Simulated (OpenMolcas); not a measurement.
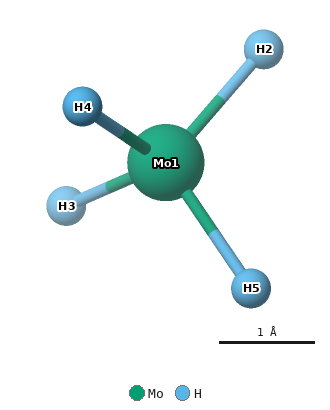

**Figure 1.** The structure as given in the input (ball-and-stick view, seen at a tilt; atoms are numbered from 1 in the order of the input). Sticks mark near contacts. Bond lengths as drawn: H–Mo 1.67 Å.

## MoH4: single-point calculation (part 1 of 4)

MoH4, multiplicity 3, computed with CASPT2/ANO-R1, sfX2C (OpenMolcas 26.06).

The geometry comes from this level: GFN2-xTB.

The input:
```
&GATEWAY
COORD
5
bohr
Mo     0.00181414    -0.00066140    -0.00017008
H      0.01746107    -0.03176630     3.16051025
H      2.97556276     0.02086258    -1.07300539
H     -1.50382515     2.58627917    -1.01667266
H     -1.49101281    -2.57471405    -1.07068103
BASIS=ANO-R1
GROUP=NoSym
RICD
&SEWARD
&RASSCF
FILEORB=$CurrDir/step2.RasOrb
SPIN=3
NACTEL=8 0 0
INACTIVE=19
RAS2=8
ORBLISTING=NoCore
&CASPT2
IPEA=0
IMAGINARY=0.2
```

Machine: 1 thread of Arm Neoverse V2, 24 GiB of memory available, shared host.

Command:
```bash
export MOLCAS_MEM=1860
pymolcas step11.inp > step11.log
```

Output:
```
--- Start Module: gateway ---

                                              &GATEWAY

                       available to each process: 1.9 GB of memory, 1 thread

++    Symmetry information:
      ---------------------

                    Character Table for C1

                             E
                    a        1  x, y, xy, Rz, z, xz, Ry, yz, Rx, I
--

++    Basis set information:
      ----------------------

      Basis set label: MO.ANO-R...6S4P3D1F.

      Electronic valence basis set:
      ------------------
      Associated Effective Charge  42.000000 au
      Associated Actual Charge     42.000000 au
      Nuclear Model: Finite nucleus - Gaussian distribution
        Gaussian exponent, Xi/bohr**(-2):  2.14585E+08

      Shell  nPrim  nBasis  Cartesian Spherical Contaminant
         s      23       6        X
         p      16       4        X
         d      12       3                 X
         f       6       1                 X

      Basis set label: H.ANO-R...2S1P.

      Electronic valence basis set:
      ------------------
      Associated Effective Charge   1.000000 au
      Associated Actual Charge      1.000000 au
      Nuclear Model: Finite nucleus - Gaussian distribution
        Gaussian exponent, Xi/bohr**(-2):  2.12482E+09

      Shell  nPrim  nBasis  Cartesian Spherical Contaminant
         s       7       2        X
         p       4       1        X
--

++    Molecular structure info:
      -------------------------

                    ************************************************
                    **** Cartesian Coordinates / bohr, angstrom ****
                    ************************************************

     Center  Label                x              y              z                     x              y              z
        1      MO1              0.001814      -0.000661      -0.000170              0.000960      -0.000350      -0.000090
        2      H2               0.017461      -0.031766       3.160510              0.009240      -0.016810       1.672470
        3      H3               2.975563       0.020863      -1.073005              1.574600       0.011040      -0.567810
        4      H4              -1.503825       2.586279      -1.016673             -0.795790       1.368600      -0.538000
        5      H5              -1.491013      -2.574714      -1.070681             -0.789010      -1.362480      -0.566580

                    ***************************************
                    *    InterNuclear Distances / bohr    *
                    ***************************************

               1 MO1           2 H2            3 H3            4 H4            5 H5
    1 MO1      0.000000
    2 H2       3.160872        0.000000
    3 H3       3.161427        5.164861        0.000000
    4 H4       3.161090        5.159199        5.162311        0.000000
    5 H5       3.162321        5.161885        5.165977        5.161292        0.000000

                    *******************************************
                    *    InterNuclear Distances / angstrom    *
                    *******************************************

               1 MO1           2 H2            3 H3            4 H4            5 H5
    1 MO1      0.000000
    2 H2       1.672661        0.000000
    3 H3       1.672955        2.733127        0.000000
    4 H4       1.672777        2.730130        2.731777        0.000000
    5 H5       1.673428        2.731552        2.733717        2.731238        0.000000
--

            Nuclear Potential Energy             54.30276274 au

--- Stop Module: gateway /rc=_RC_ALL_IS_WELL_ ---
--- Module gateway spent 4 seconds ---

--- Start Module: seward ---

                                              &SEWARD

                       available to each process: 1.9 GB of memory, 1 thread

               SEWARD will generate:
                  Multipole Moment integrals up to order  2
                  Kinetic Energy integrals
                  Nuclear Attraction integrals (finite nuclei - Gaussian type)
                  One-Electron Hamiltonian integrals
                  Velocity integrals
                  Relativistic X2C integrals
                  Orbital angular momentum around (  0.0017  -0.0006  -0.0002 )
                  Velocity quadrupole around (  0.0017  -0.0006  -0.0002 )
                  Atomic mean-field integrals
                  RI decomposed two-electron repulsion integrals stored Cholesky style
                   - acCD auxiliary basis
                   - CD Threshold:   1.00E-04

                   Integrals are discarded if absolute value <: 1.00E-14
                   Integral cutoff threshold is set to       <: 1.00E-16

            Nuclear Potential Energy             54.30276274 au

      Basis set specifications :
      Symmetry species         a
      Basis functions           60

--- Stop Module: seward /rc=_RC_ALL_IS_WELL_ ---
--- Module seward spent 1 second ---

--- Start Module: rasscf ---

                                              &RASSCF

                       available to each process: 1.9 GB of memory, 1 thread

      Header of the ONEINT file:
      --------------------------

      OrdInt status: non-squared

      Cartesian coordinates in angstrom:
      -----------------------------------------------------
      No.  Label        X            Y            Z
      -----------------------------------------------------
       1   MO1        0.00096000  -0.00035000  -0.00009000
       2   H2         0.00924000  -0.01681000   1.67247000
       3   H3         1.57460000   0.01104000  -0.56781000
       4   H4        -0.79579000   1.36860000  -0.53800000
       5   H5        -0.78901000  -1.36248000  -0.56658000
      -----------------------------------------------------
      Nuclear repulsion energy =   54.30276274

++    Wave function specifications:
      -----------------------------

      Number of closed shell electrons          38
      Number of electrons in active shells       8
      Max number of holes in RAS1 space          0
      Max nr of electrons in RAS3 space          0
      Number of inactive orbitals               19
      Number of active orbitals                  8
      Number of secondary orbitals              33
      Spin quantum number                      1.0
      State symmetry                             1
--

++    Orbital specifications:
      -----------------------

      Symmetry species                           1
                                                 a
      Frozen orbitals                            0
      Inactive orbitals                         19
      Active orbitals                            8
      RAS1 orbitals                              0
      RAS2 orbitals                              8
      RAS3 orbitals                              0
      Secondary orbitals                        33
      Deleted orbitals                           0
      Number of basis functions                 60
--

++    CI expansion specifications:
      ----------------------------

      Number of CSFs                          2352
      Number of determinants                  3136
      Number of root(s) required                 1
      Root chosen for geometry opt.              1
      CI root used                               1

      highest root included in the CI            1
      max. size of the explicit Hamiltonian    200
--

++    Optimization specifications:
      ----------------------------

      RASSCF algorithm: LK RI/DF
      Maximum number of macro iterations       200
      Maximum number of SX iterations          100
      Threshold for RASSCF energy            1.000E-08
      Threshold for max MO rotation          1.000E-01
      Threshold for max BLB element          1.000E-04
      Level shift parameter                  5.000E-01
      Make Quasi-Newton update
--

      The MO-coefficients are taken from the file:
      step2.RasOrb
      Title: RASSCF average (pseudo-natural) orbitals

      Total molecular charge    0.00

      ************************************************************************************************************************
      *                                            Wave function control section                                             *
      ************************************************************************************************************************

                                         RASSCF iterations: Energy and convergence statistics
                                         ----------------------------------------------------

          iter iter root      energy       change     param      element    value   shift minimum  type update hh:mm:ss
 Nr of preliminary CI iterations:   5
      Total energies have been shifted. Add                -4000.00 au
        1   1   16    1   -48.43919090    0.00E+00  -1.90E-01*  24  38 1  2.01E-02*  0.31   0.00    SX    NO    0:00:00
        2   4   15    1   -48.45658312   -1.74E-02* -9.18E-02   26  33 1 -8.12E-03*  0.32   0.00    SX    NO    0:00:00
        3   3    7    1   -48.46156439   -4.98E-03* -5.07E-02   26  33 1 -4.35E-03*  0.32   0.00    SX    NO    0:00:00
        4   4    7    1   -48.46329645   -1.73E-03* -3.07E-02   19  25 1 -3.04E-03*  0.32   0.00    SX    NO    0:00:00
        5   4    8    1   -48.46415010   -8.54E-04* -3.75E-02   19  25 1 -2.71E-03*  0.32   2.50    LS   YES    0:00:00
        6   4    8    1   -48.46487830   -7.28E-04* -4.39E-02   19  21 1 -2.28E-03*  0.32   2.50    LS   YES    0:00:00
        7   5    8    1   -48.46527809   -4.00E-04* -4.96E-02   19  21 1 -2.29E-03*  0.32   1.30    QN   YES    0:00:00
        8   5    8    1   -48.46582507   -5.47E-04* -1.50E-01*  19  27 1  2.18E-03*  0.32   2.50    QN   YES    0:00:00
        9   5   10    1   -48.46731972   -1.49E-03* -1.30E-01*  19  25 1  5.70E-03*  0.32   1.38    QN   YES    0:00:00
       10   4   12    1   -48.46838543   -1.07E-03*  1.63E-01*  19  25 1  9.35E-03*  0.32   1.72    QN   YES    0:00:00
       11   5   12    1   -48.46973450   -1.35E-03*  1.02E-01*  19  25 1  1.03E-02*  0.32   1.29    QN   YES    0:00:00
       12   4   15    1   -48.47122682   -1.49E-03* -8.72E-02   22  47 1 -6.93E-03*  0.32   1.62    QN   YES    0:00:00
       13   4   10    1   -48.47306866   -1.84E-03* -5.79E-02   19  46 1  3.84E-03*  0.32   1.65    QN   YES    0:00:00
       14   4    9    1   -48.47400963   -9.41E-04* -5.15E-02   21  29 1  4.18E-03*  0.32   1.41    QN   YES    0:00:00
       15   4    8    1   -48.47427652   -2.67E-04*  1.58E-02   21  29 1  2.92E-03*  0.32   1.08    QN   YES    0:00:00
       16   3    8    1   -48.47434220   -6.57E-05* -5.19E-03   21  29 1  1.41E-03*  0.32   1.22    QN   YES    0:00:00
       17   4    8    1   -48.47436646   -2.43E-05* -2.95E-03   19  34 1  5.64E-04*  0.32   1.58    LS   YES    0:00:00
       18   4    8    1   -48.47437013   -3.67E-06* -2.37E-03   19  34 1  7.02E-04*  0.32   1.00    QN   YES    0:00:00
       19   4    7    1   -48.47437349   -3.36E-06* -1.62E-03   19  34 1  3.37E-04*  0.32   1.69    LS   YES    0:00:00
       20   3    7    1   -48.47437417   -6.81E-07* -7.76E-04   21  31 1  1.51E-04*  0.32   1.02    QN   YES    0:00:00
       21   4    7    1   -48.47437459   -4.24E-07* -5.63E-04   20  33 1  8.29E-05   0.32   1.73    LS   YES    0:00:00
       22   3    6    1   -48.47437468   -9.30E-08* -2.84E-04   17  37 1 -5.37E-05   0.32   1.02    QN   YES    0:00:00
       23   3    6    1   -48.47437475   -6.14E-08* -2.32E-04   19  34 1 -4.33E-05   0.32   1.82    LS   YES    0:00:00
       24   3    6    1   -48.47437476   -1.52E-08*  1.27E-04   16  26 1  4.80E-05   0.32   0.98    QN   YES    0:00:00
       25   1    5    1   -48.47437478   -1.50E-08* -9.01E-05   19  34 1 -1.33E-05   0.32   1.29    QN   YES    0:00:00
       26   3    5    1   -48.47437478   -5.65E-09  -1.42E-04   23  48 1  1.00E-05   0.32   1.13    QN   YES    0:00:00
      Convergence after 26 iterations
       27   3    5    1   -48.47437478   -1.81E-09  -1.42E-04   19  34 1  1.35E-05   0.32   1.13    QN   YES    0:00:00

      ************************************************************************************************************************
                                                      Wave function printout:
                       occupation of active orbitals, and spin coupling of open shells (u,d: Spin up or down)
      ************************************************************************************************************************

      Note: transformation to natural orbitals
      has been made, which may change the order of the CSFs.

      printout of CI-coefficients larger than  0.05 for root  1
      energy=   -4048.474375
      conf/sym  11111111     Coeff  Weight
             1  222uu000   0.96411 0.92951
           266  220uu002  -0.09601 0.00922
           280  2uduud0u  -0.05241 0.00275
           287  2uduuu0d  -0.07137 0.00509
           312  u2duu0ud  -0.05912 0.00350
           345  ud2uudu0  -0.05231 0.00274
           347  ud2uuud0  -0.07123 0.00507
           372  022uu020  -0.09613 0.00924

      Natural orbitals and occupation numbers for root  1
      sym 1:   1.949576   1.965492   1.949606   1.000004   1.000004   0.033496   0.050924   0.050898

      ************************************************************************************************************************
      *                                                    Final results                                                     *
      ************************************************************************************************************************

++    Final optimization conditions:
      ------------------------------

      Average CI energy                           -4048.47437478
      RASSCF energy for state  1                  -4048.47437478
      Super-CI energy                                -0.00000000
      RASSCF energy change                            0.00000000
      Max change in MO coefficients              -2.537E-04
      Max non-diagonal density matrix element    -1.418E-04
      Maximum BLB matrix element                  1.349E-05
      (orbital pair  19,  34 in symmetry   1)
      Norm of electronic gradient            3.854E-05
--

      Final state energy(ies):
      ------------------------

::    RASSCF root number  1 Total energy:  -4048.47437478

++    Molecular orbitals:
      -------------------

      Pseudonatural active orbitals and approximate occupation numbers

      Molecular orbitals for symmetry species 1: a

      Orbital                 1         2         3         4         5         6         7         8         9        10
      Energy          -739.0502 -107.2675  -95.6976  -95.6974  -95.6974  -19.5587  -15.6559  -15.6551  -15.6551   -9.2978
      Occ. No.           2.0000    2.0000    2.0000    2.0000    2.0000    2.0000    2.0000    2.0000    2.0000    2.0000
```

Timing: the OpenMolcas run behind this (5 atoms in its input) needed 11 s (wall time) on one thread of Arm Neoverse V2. The machine was shared with other jobs, which can slow a run.
